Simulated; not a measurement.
# Co3Si4Ni: properties of a relaxed candidate

This session takes a relaxed cell of Co3Si4Ni and sets out to compute bands, density of states and charges, tighten the relaxation, compute its phonons and get its elastic tensor.

Computed with an electronic-structure code (DFT PBE, scalar-relativistic, plane waves, PAW, unless a step's input says otherwise).

## (1) The starting structure

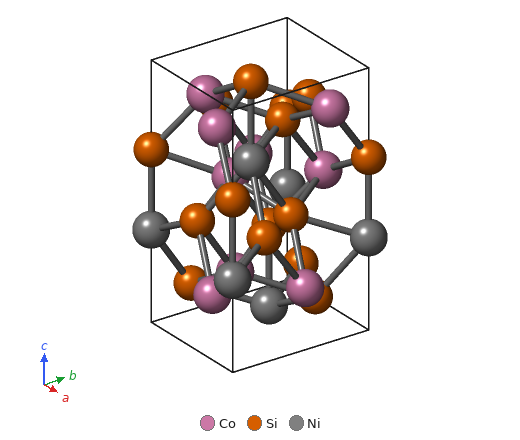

Start, viewed slightly off an axis; cobalt pink, silicon orange, nickel grey. The cell drawn here is the conventional one.

Structure file:

```cif
data_structure
_symmetry_space_group_name_H-M 'R3:H'
_symmetry_Int_Tables_number 146
_cell_length_a 6.2790
_cell_length_b 6.2790
_cell_length_c 7.7279
_cell_angle_alpha 90.000
_cell_angle_beta 90.000
_cell_angle_gamma 120.000
_cell_volume 263.86
loop_
_atom_site_label
_atom_site_type_symbol
_atom_site_symmetry_multiplicity
_atom_site_Wyckoff_symbol
_atom_site_fract_x
_atom_site_fract_y
_atom_site_fract_z
_atom_site_occupancy
Co1 Co 9 b 0.42749 0.36075 0.21627 1
Si1 Si 9 b 0.23139 0.96077 0.11317 1
Si2 Si 3 a 0.33333 0.66667 0.32539 1
Ni1 Ni 3 a 0.33333 0.66667 0.01961 1
```

The cell was relaxed beforehand at this level, from a generated guess; it is a trial structure. At a tolerance of 0.05 Å it has space group R3 (No. 146); it has 10.99 Å³/atom, an uncorrected energy of -0.57 eV/atom over the elements.

## (2) Electronic structure at the relaxed geometry

Contents of input.yaml:

```yaml
crystal:
  lattice:
    - [3.139493962, 1.8125876841, 2.5759773632]
    - [-3.139493962, 1.8125876841, 2.5759773632]
    - [0.0, -3.6251753681, 2.5759773633]
  atoms:
    - { symbol: Co, position: [0.6437596003, 0.1495380955, 0.8555232334] }
    - { symbol: Co, position: [0.8555232334, 0.6437596003, 0.1495380955] }
    - { symbol: Co, position: [0.1495380955, 0.8555232334, 0.6437596003] }
    - { symbol: Si, position: [0.3445623067, 0.8425564199, 0.1524003696] }
    - { symbol: Si, position: [0.658721374, 0.658721374, 0.658721374] }
    - { symbol: Si, position: [0.1524003696, 0.3445623067, 0.8425564199] }
    - { symbol: Si, position: [0.8425564199, 0.1524003696, 0.3445623067] }
    - { symbol: Ni, position: [0.3529386007, 0.3529386007, 0.3529386007] }
basis:
  ecutwfc: 420
kpoints:
  mp_grid: { grid: [12, 12, 12] }
  band_path:
    path:
      - [[0.0, 0.0, 0.0], [0.5, 0.5, 0.5], [0.50325068, 0.49674932, 0.5]]
      - [[0.5, -0.49674932, 0.49674932], [0.5, 0.0, 0.0], [0.0, 0.0, 0.0], [0.49837466, -0.49837466, 0.0]]
      - [[0.50162534, 0.0, 0.49837466], [0.5, 0.0, 0.5], [0.0, 0.0, 0.0]]
    npoints: 14
hamiltonian:
  xc: pbe
scf:
  occupations: { method: gaussian, width: 0.1 }
  n_extra_bands: 20
output:
  forces: true
  stress: true
  eigenvalues: true
  populations: true
  dos: { projected: true, de: 0.02, nscf_kmesh: { grid: [15, 15, 15] } }
  bader: true
  write_density: true
  write_potential: true
  elf: true
  volumetric_format: npy
```

Launch:

```console
$ dft run input.yaml --threads 4 --pin off --max-ram 8192MiB --backend cpu --events-out ev --progress --plain --runs-dir out
```

The log of the run:

```text
Warning: RAYON_NUM_THREADS=4 ignored (pool sized by the plan → 4); use --threads N
scf.n_extra_bands = 20 over 43 filled bands (N_el = 85.0): the run solves 63 bands
Engine: dft, x86_64-unknown-linux-gnu
Pseudopotentials: kind: paw
Pseudopotential: Co, paw, valence charge 17, recommended cutoff 420 eV (normal), Co.paw
Pseudopotential: Si, paw, valence charge 4, recommended cutoff 420 eV (normal), Si.paw
Pseudopotential: Ni, paw, valence charge 18, recommended cutoff 420 eV (normal), Ni.paw
Functional definition: PBE
  parameter kappa = 0.804
  parameter beta = 0.06672455060314922
  exchange = pbe_x(kappa = kappa, mu = beta*pi^2/3)
  correlation = pbe_c(beta = beta)
Crystal: 8 atoms, lattice volume = 87.953 Å³
Basis set: ecut = 420 eV, 1743 PW (Γ), exchange–correlation on 60×60×60 points (8 copies of the dense FFT grid, shifted against one another)
Bands: 63, of which v1, the nominal top of the filled ones, is band 43 counted from 1 (42 counted from 0)
Symmetry: 3 space group operations
Space group: R3 (ITA 146), of the structure as read, at distance tolerance 4.4e-5 Å
k-points: 294 of 1728 (time reversal used)
Non-local potential: Co, projectors of the file, l = 0: 3, l = 1: 2, l = 2: 3, l = 3: 1
Non-local potential: Si, projectors of the file, l = 0: 2, l = 1: 2, l = 2: 2
Non-local potential: Ni, projectors of the file, l = 0: 3, l = 1: 2, l = 2: 3, l = 3: 1
PAW form: soft (Blöchl's): semilocal exchange-correlation on the pseudo side does not see the compensation charge
PAW one-centre angular grid: Co, 590 points (default); XC on 64 Gauss nodes
PAW one-centre angular grid: Si, 110 points (default); XC on 64 Gauss nodes
PAW one-centre angular grid: Ni, 590 points (default); XC on 64 Gauss nodes
Initial density: superposition of atomic densities (neutral atoms: chi_scale 0, normalization atom), corrected by the library's trained network
Initial wavefunctions: pseudopotential atomic-orbital guess
Functional: x = pbe(κ = 0.804, μ = 0.2195149727645171), c = pbe(β = 0.06672455060314922)
SCF iter   1: F=—  HF=-23765.962066 eV  |F-HF|=—  |Δ(HF+E_count)|=         —  Δρ=6.06e-3  dr2=1.39e-2  ethr=1.77e-3  ⟨swp⟩=5.2  Hψ=73027  notcnv=0  defer=1741
preconditioner: auto → Kerker (q_TF=auto, 2.713 Å⁻¹)  [metal: Δε(μ)=0.008 eV  Ē_g=10.214 eV  σ=0.100 eV  W_gap=0.05  n_scr=26 (ndim 8)  ℏωp=28.8 eV  f_vac=0.000  D(μ)=3.44/eV (n_scr^D=26)]
SCF iter   2: F=—  HF=-23765.960799 eV  |F-HF|=—  |Δ(HF+E_count)|=   1.27e-3  Δρ=2.91e-3  dr2=3.71e-3  ethr=1.64e-5  ⟨swp⟩=2.0  Hψ=27517  notcnv=0  defer=2020
SCF iter   3: F=—  HF=-23765.960719 eV  |F-HF|=—  |Δ(HF+E_count)|=   7.99e-5  Δρ=8.41e-4  dr2=4.39e-4  ethr=4.36e-6  ⟨swp⟩=2.2  Hψ=23774  notcnv=0  defer=2020
SCF iter   4: F=—  HF=-23765.960681 eV  |F-HF|=—  |Δ(HF+E_count)|=   3.77e-5  Δρ=2.33e-4  dr2=6.87e-5  ethr=5.16e-7  ⟨swp⟩=2.7  Hψ=25980  notcnv=0  defer=2020
SCF iter   5: F=—  HF=-23765.960892 eV  |F-HF|=—  |Δ(HF+E_count)|=   2.11e-4  Δρ=8.93e-5  dr2=5.63e-6  ethr=8.09e-8  ⟨swp⟩=1.7  Hψ=20191  notcnv=0  defer=2020
SCF iter   6: F=—  HF=-23765.960891 eV  |F-HF|=—  |Δ(HF+E_count)|=   1.36e-6  Δρ=3.96e-5  dr2=1.31e-6  ethr=6.62e-9  ⟨swp⟩=2.0  Hψ=20467  notcnv=0  defer=2020
SCF iter   7: F=-23765.960891 eV  HF=-23765.960891 eV  |F-HF|=2.99e-8  |Δ(HF+E_count)|=   1.17e-7  Δρ=8.50e-6  dr2=6.64e-8  ethr=1.18e-10  ⟨swp⟩=13.2  Hψ=138534  notcnv=0
SCF 1 converged in 7 iterations: F = -23765.960891 eV  dr2 = 6.64e-8
NSCF: frozen V_eff on 101 k-points
NSCF: frozen V_eff on 568 k-points
SCF converged after 7 iterations
Free energy (F): -23765.960891 eV
Harris-Foulkes:  -23765.960891 eV  (|F-HF|=2.99e-8)
Internal energy: -23765.943692 eV  (E = F + TS)
E sigma→0 (E₀):  -23765.952291 eV
Entropy (-TS):   -0.017199 eV (-2.150 meV/atom)
Fermi energy:    16.874351 eV
--- Per-component energies (eV) ---
  E_band       = -1003.301753
  E_kinetic    = 1836.686032
  E_local      = -14984.118967  (includes V_loc(G=0)·N_el)
  E_nonlocal   = 2102.347626
  E_hartree    = 6492.495301
  E_xc         = -794.653914
  E_vxc        = -928.619062  (∫ρ·V_xc dr)
  E_paw        = -8233.071338  (= ΣΔE_a)
  E_vpaw       = -2014.607755  (= ΣTr[D̂ρ^β])
  E_aug_tail   = 0.000865  (compensation charges beyond the density's cutoff)
  E_ewald      = -10185.629296
  E_smearing   = -0.017199  (= −TS)
  E_closure    = -0.000000  (closes the sum)
  Σ components = -23765.960891   (vs F -23765.960891, Δ=0.00e0)
--- Forces (eV/Å), atoms counted from 1 ---
  atom   1  Co    -0.00017302    -0.00032194    -0.00008954
  atom   2  Co     0.00036532     0.00001113    -0.00008954
  atom   3  Co    -0.00019230     0.00031081    -0.00008954
  atom   4  Si     0.00025842     0.00003662    -0.00048317
  atom   5  Si     0.00000000     0.00000000     0.00012549
  atom   6  Si    -0.00016093     0.00020549    -0.00048317
  atom   7  Si    -0.00009750    -0.00024211    -0.00048317
  atom   8  Ni    -0.00000000     0.00000000     0.00167165
  max |Σ_I F_I| component: 7.90e-5 eV/Å
--- Stress (GPa, compression-positive) ---
       -0.000887       0.000000      -0.000000
       -0.000000      -0.000887      -0.000000
       -0.000000      -0.000000      -0.003658
  P = ⅓ Tr σ = -0.0018 GPa (-0.018 kbar)
--- Band table (eV; the first three rows and the last of 294) ---
  k-point 0: bands = ["-87.1786", "-78.2663", "-78.2585", "-78.2585", "-47.6436", "-47.5675", "-47.5675", "-41.6613", "-41.6613", "-41.6334", "-41.5725", "-41.5725", "-41.5576", "-41.5408", "-41.5205", "-41.5205", "2.8013", "8.2807", "8.2807", "8.3030", "10.8859", "10.9481", "10.9481", "12.5398", "12.6528", "12.6528", "13.2590", "13.2590", "13.3423", "13.6076", "13.6076", "13.8132", "14.0836", "14.0836", "14.1551", "15.1848", "15.1848", "15.4593", "15.6681", "15.6681", "16.2302", "16.2302", "16.4337", "18.6123", "18.8384", "18.8384", "19.2286", "19.2286", "19.7934", "19.7934", "19.9533", "21.1204", "22.3390", "22.3446", "22.3446", "24.5923", "24.7658", "24.7658", "25.6273", "26.3500", "26.4993", "26.4993", "27.0083"]
  k-point 1: bands = ["-87.1786", "-78.2663", "-78.2590", "-78.2582", "-47.6436", "-47.5675", "-47.5675", "-41.6630", "-41.6595", "-41.6336", "-41.5753", "-41.5695", "-41.5577", "-41.5410", "-41.5205", "-41.5204", "2.8528", "7.7870", "8.3215", "8.6820", "10.6136", "10.9594", "11.3224", "12.2338", "12.4970", "12.9469", "13.2377", "13.2819", "13.4079", "13.5855", "13.6276", "13.8087", "14.0265", "14.1032", "14.2298", "15.1262", "15.2275", "15.4545", "15.6525", "15.6778", "16.1447", "16.2563", "16.5181", "18.4140", "18.5679", "18.8749", "18.9844", "19.3551", "19.9196", "20.0014", "20.0625", "21.3253", "21.7702", "22.5500", "23.1212", "24.2336", "24.3883", "24.4528", "25.7285", "26.3432", "26.8379", "26.9643", "27.5540"]
  k-point 2: bands = ["-87.1786", "-78.2660", "-78.2595", "-78.2579", "-47.6436", "-47.5675", "-47.5675", "-41.6643", "-41.6574", "-41.6345", "-41.5776", "-41.5666", "-41.5577", "-41.5415", "-41.5206", "-41.5204", "3.0065", "7.1797", "8.4202", "9.0064", "10.4254", "11.0445", "11.6544", "11.9292", "12.2515", "13.0147", "13.2234", "13.3877", "13.5096", "13.5833", "13.6776", "13.8002", "14.0218", "14.0809", "14.3371", "15.0549", "15.2221", "15.4332", "15.6273", "15.7034", "16.0537", "16.2151", "16.7575", "18.1399", "18.2628", "18.5116", "18.7381", "19.5505", "20.0983", "20.1827", "20.5646", "21.4609", "21.8299", "23.0683", "23.3813", "23.6742", "23.8097", "24.5780", "25.3635", "26.9545", "27.6971", "27.8794", "28.1151"]
  k-point 293: bands = ["-87.1786", "-78.2613", "-78.2613", "-78.2607", "-47.6436", "-47.5676", "-47.5676", "-41.6583", "-41.6511", "-41.6511", "-41.5805", "-41.5560", "-41.5541", "-41.5541", "-41.5182", "-41.5182", "7.0085", "7.0214", "7.0214", "7.0724", "9.3200", "9.5247", "9.5419", "9.5419", "13.1460", "13.1460", "13.3745", "13.3745", "13.5226", "13.5826", "13.5826", "13.7888", "14.8105", "14.8172", "14.8172", "15.1039", "15.1039", "15.2281", "15.2281", "15.2861", "15.9551", "15.9551", "16.2437", "16.3221", "21.6616", "21.6616", "21.7113", "21.8057", "22.1034", "22.1034", "22.1440", "22.1440", "23.9746", "24.0908", "24.1946", "24.1946", "25.5793", "25.5793", "25.6731", "25.6731", "25.8003", "25.8684", "25.8684"]
--- Löwdin populations: 8 sites ---
  site symbol       q [e]
     0     Co     16.6409
     1     Co     16.6409
     2     Co     16.6409
     3     Si      4.1316
     4     Si      4.1200
     5     Si      4.1316
     6     Si      4.1316
     7     Ni     17.4779
  spilling = 0.012761 (of n_electrons = 85.000000)
--- Bader charges: 8 sites ---
  site symbol  charge [e]  shift [e]
     0     Co     -0.3910     0.0010
     1     Co     -0.3910     0.0010
     2     Co     -0.3910     0.0010
     3     Si      0.3874     0.0009
     4     Si      0.3789     0.0005
     5     Si      0.3875     0.0009
     6     Si      0.3875     0.0009
     7     Ni     -0.3682     0.0052
  estimated error of the sums over rays = 7.6e-4 e
```

Run time: 3.4 min. Hardware: 4 threads of Intel Xeon at 2.70GHz, shared host; peak memory 2.1 GiB.

Per atom:

| atom | Löwdin electrons | Bader charge (e) | Bader volume (Å³) |
| --- | --- | --- | --- |
| Co1 | 16.64 | -0.39 | 11.1 |
| Co2 | 16.64 | -0.39 | 11.1 |
| Co3 | 16.64 | -0.39 | 11.1 |
| Si4 | 4.13 | +0.39 | 10.9 |
| Si5 | 4.12 | +0.38 | 10.9 |
| Si6 | 4.13 | +0.39 | 10.9 |
| Si7 | 4.13 | +0.39 | 10.9 |
| Ni8 | 17.48 | -0.37 | 11.0 |

The Löwdin counts miss 1.08 of the 85 electrons, which the atomic orbitals do not span, so they are no charges.

bands.tsv at the labelled points (eV, zero at the Fermi level; the bands nearest the Fermi level):

```
point  band 40  band 41  band 42  band 43  band 44  band 45  band 46  band 47
    Γ    -1.21    -0.64    -0.64    -0.44     1.74     1.96     1.96     2.35
    T    -1.59    -0.92    -0.92    -0.63    -0.55     4.79     4.79     4.84
   H2    -1.59    -0.92    -0.92    -0.63    -0.55     4.78     4.78     4.84
   H0    -1.59    -0.92    -0.92    -0.63    -0.55     4.78     4.78     4.84
    L    -1.19    -1.05    -0.99     0.38     0.47     0.90     0.93     3.51
    Γ    -1.21    -0.64    -0.64    -0.44     1.74     1.96     1.96     2.35
   S0    -1.37    -0.64    -0.58    -0.14     0.18     1.30     1.48     1.83
   S2    -1.37    -0.64    -0.58    -0.14     0.18     1.30     1.48     1.83
    F    -1.37    -0.64    -0.58    -0.14     0.18     1.30     1.48     1.83
    Γ    -1.21    -0.64    -0.64    -0.44     1.74     1.96     1.96     2.35
```

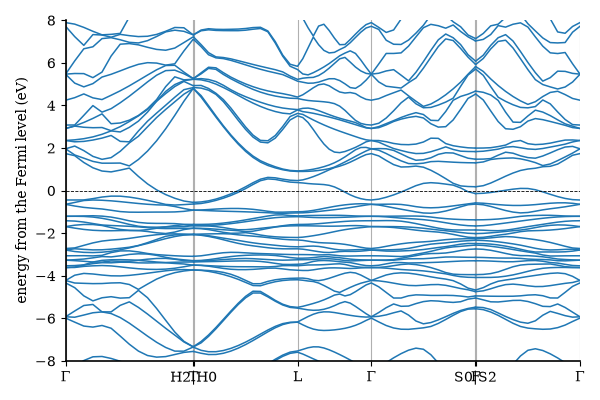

Bands along the path. Deeper bands lie below the window drawn.

Counts of states by energy window (eV from the Fermi level), total and by projection:

```csv
from,to,total,Co 3d,Si 3s,Si 3p,Ni 3d
-8,-7,1.66,0.23,0.46,0.69,0.09
-7,-6,2.60,0.45,0.22,1.47,0.19
-6,-5,3.32,0.76,0.23,1.69,0.38
-5,-4,4.76,1.58,0.22,1.68,1.06
-4,-3,10.20,4.73,0.21,1.66,2.99
-3,-2,9.51,5.86,0.09,1.00,2.22
-2,-1,9.73,7.58,0.08,0.44,1.37
-1,0,4.09,2.89,0.08,0.49,0.51
0,1,2.93,1.58,0.25,0.71,0.25
1,2,3.63,1.34,0.70,1.02,0.26
2,3,3.75,0.89,0.57,1.41,0.17
3,4,3.85,0.56,0.45,1.63,0.11
4,5,3.31,0.31,0.24,1.44,0.06
5,6,3.23,0.23,0.17,1.42,0.04
```

A further 39 or so states lie below the table's range.

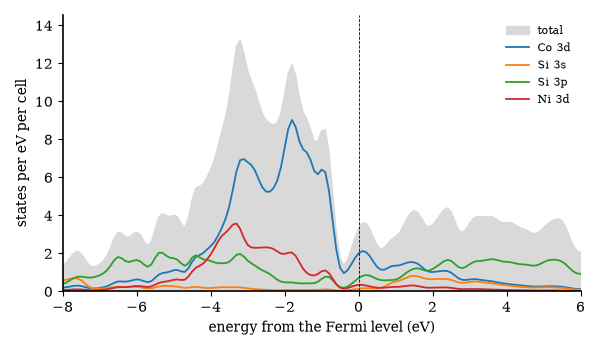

Total and projected density of states, smoothed over about 0.40 eV.

The maps below are laid out on this run's own conventional cell (a, b, c = 6.279, 6.279, 7.728 Å).

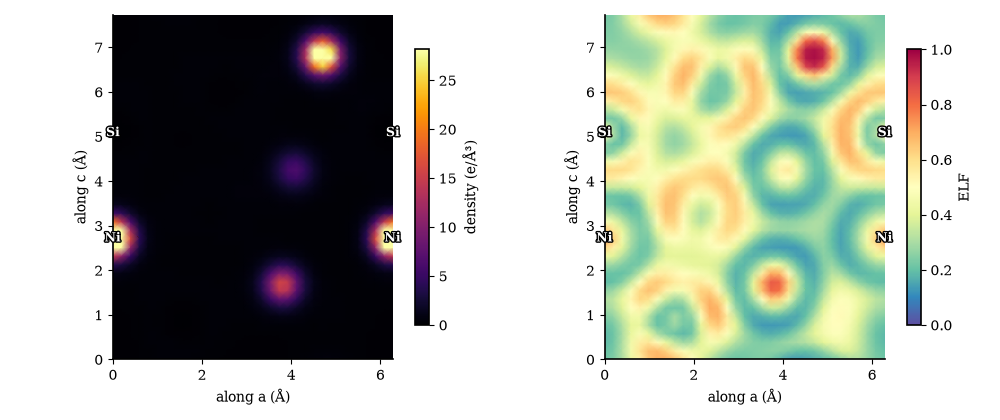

Density (left) and ELF (right) in a lattice plane of the grid's cell (edges 6.28 and 7.73 Å, at 0.000 of the third edge), which holds Si and Ni. Only atoms in the plane are labelled; the density scale stops at 28.16 e/Å³. Both are smooth fields of the valence electrons: close to the nuclei they are not physical.

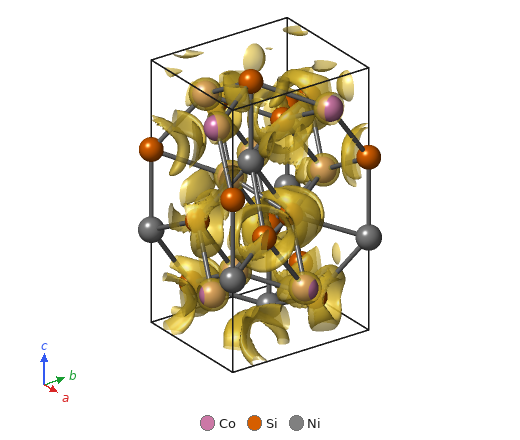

Surface of ELF = 0.64, drawn in one cell.

Outside the cores ELF peaks at 0.71 on the Si–Co line, 0.9 Å from Si; 0.70 beside Si, off the lines to its neighbours, 0.9 Å from Si; 0.68 on the Si–Ni line, 0.9 Å from Si.

## (3) Changed: dr2_threshold 1.0e-06

input.yaml, as its differences from that of step 2:

```diff
@@ -18,8 +18,2 @@
   mp_grid: { grid: [12, 12, 12] }
-  band_path:
-    path:
-      - [[0.0, 0.0, 0.0], [0.5, 0.5, 0.5], [0.50325068, 0.49674932, 0.5]]
-      - [[0.5, -0.49674932, 0.49674932], [0.5, 0.0, 0.0], [0.0, 0.0, 0.0], [0.49837466, -0.49837466, 0.0]]
-      - [[0.50162534, 0.0, 0.49837466], [0.5, 0.0, 0.5], [0.0, 0.0, 0.0]]
-    npoints: 14
 hamiltonian:
@@ -28,13 +22,6 @@
   occupations: { method: gaussian, width: 0.1 }
-  n_extra_bands: 20
+  convergence: { dr2_threshold: 1.0e-06 }
 output:
   forces: true
+  eigenvalues: true
   stress: true
-  eigenvalues: true
-  populations: true
-  dos: { projected: true, de: 0.02, nscf_kmesh: { grid: [15, 15, 15] } }
-  bader: true
-  write_density: true
-  write_potential: true
-  elf: true
-  volumetric_format: npy
```

Launch:

```console
$ dft run input.yaml --threads 4 --pin off --max-ram 8192MiB --backend cpu --events-out ev --progress --plain --runs-dir out
```

The log of the run, shortened:

```text
Warning: scf.convergence.dr2_threshold = 1e-6 eV is looser than this run's default, which is 1e-7 eV or tighter. The error in the forces grows as the threshold's square root, so leave the key out unless less accurate forces are enough
Warning: output.stress: scf.convergence.dr2_threshold = 1e-6 eV is looser than the 8e-10 eV advised for a printed stress (1e-10 eV for each atom of the cell: 8). What an SCF threshold leaves in a stress goes as its square root, and in the free energy as the threshold itself, and one [...]
Warning: RAYON_NUM_THREADS=4 ignored (pool sized by the plan → 4); use --threads N
[...]
[... 1 set-up line as earlier in the session ...]
[...]
Fermi energy:    16.874356 eV
[...]
--- Forces (eV/Å), atoms counted from 1 ---
  atom   1  Co    -0.00013955    -0.00031300    -0.00008833
  atom   2  Co     0.00034084     0.00003565    -0.00008833
  atom   3  Co    -0.00020129     0.00027735    -0.00008833
  atom   4  Si     0.00025590     0.00004622    -0.00048313
  atom   5  Si     0.00000000     0.00000000     0.00012768
  atom   6  Si    -0.00016798     0.00019851    -0.00048313
  atom   7  Si    -0.00008793    -0.00024473    -0.00048313
  atom   8  Ni    -0.00000000     0.00000000     0.00166240
[...]
--- Stress (GPa, compression-positive) ---
       -0.001001       0.000000      -0.000000
       -0.000000      -0.001001      -0.000000
       -0.000000      -0.000000      -0.003788
  P = ⅓ Tr σ = -0.0019 GPa (-0.019 kbar)
--- Band table (eV; the first three rows and the last of 294) ---
[...]
```

Wall time 43 s (4 threads of Intel Xeon at 2.70GHz, shared host); peak memory 1.1 GiB.

| run | ending | energy change | pressure (GPa) | gap (eV) | force (eV/Å) | cycles | time |
| --- | --- | --- | --- | --- | --- | --- | --- |
| step 2 | converged | 0 | 0.0 | 0.00 | 0.00 | 7 | 3.4 min |
| variant | converged | 0.0 meV/atom | 0.0 | 0.00 | 0.00 | 7 | 43 s |

Energy and cycle count are those of the reference, so the change (convergence setting) left the result and the number of cycles as they were.

(Part 1 of 4 ends here.)
